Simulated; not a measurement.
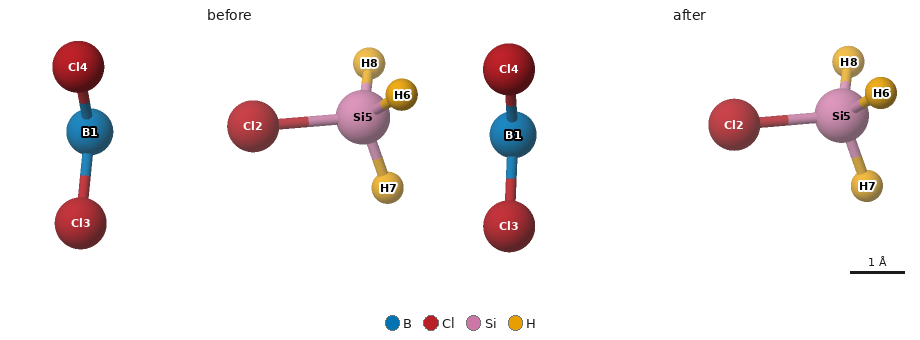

The structure of BSiH$_{3}$Cl$_{3}$ (multiplicity 2) before (left) and after (right) a relaxation, at one scale.

The picture is a ball-and-stick view, seen at a tilt.

The run was meant to prepare an end point of a later path (reaction) calculation, from a guessed geometry; whether the relaxed structure still is that end point isn't judged here.

These are results of an electronic-structure code, UHF/6-31G*, not measurements.

Input file:
```yaml
crystal:
  periodic: [false, false, false]
  atoms:
    - { symbol: B, position_ang: [-0.010485, 0.496589, -0.535833] }
    - { symbol: Cl, position_ang: [0.008737, 0.032547, 2.49869] }
    - { symbol: Cl, position_ang: [1.531069, -0.215082, -0.915825] }
    - { symbol: Cl, position_ang: [-1.535729, -0.228859, -0.954523] }
    - { symbol: Si, position_ang: [0.003099, -0.015233, 4.609401] }
    - { symbol: H, position_ang: [-0.757809, -1.196248, 5.033574] }
    - { symbol: H, position_ang: [1.396249, -0.093853, 5.059941] }
    - { symbol: H, position_ang: [-0.635131, 1.220138, 5.076775] }
magnetization:
  spin_polarized: true
  initial_magnetization: 1
basis:
  gaussian: { orbitals: "6-31G*" }
hamiltonian:
  xc: hf
relax:
  f_tol: 0.03
  max_steps: 50
```

Launched with:
```bash
dft run input.yaml --threads 2 --pin off --max-ram 3072MiB --backend cpu --events-out ev --progress --plain --runs-dir out
```

Question: What changed between the two?

Answer: The energy falls by 9.34 kJ/mol in 7 geometry steps. Largest force component: 0.91 eV/Å at the start, 0.025 eV/Å at the end. The largest move after the best rigid fit is that of B1, 0.70 Å. Largest moves by element: B 0.70 Å, Cl 0.61 Å, H 0.37 Å, Si 0.36 Å. Among the contacts that change: Cl2–Si5 2.111 → 2.069 Å.

Limits of the set-up: the start holds two separate molecules, 3.1 Å apart at their closest, whose relative position is a soft coordinate and is computed without a dispersion correction; Hartree-Fock leaves out electron correlation.

The run behind this (8 atoms in its input) took 20 s (wall time) on 2 threads of Arm Neoverse V1, with a peak memory of 0.28 GiB. The host was shared with other jobs. The program was a development build.
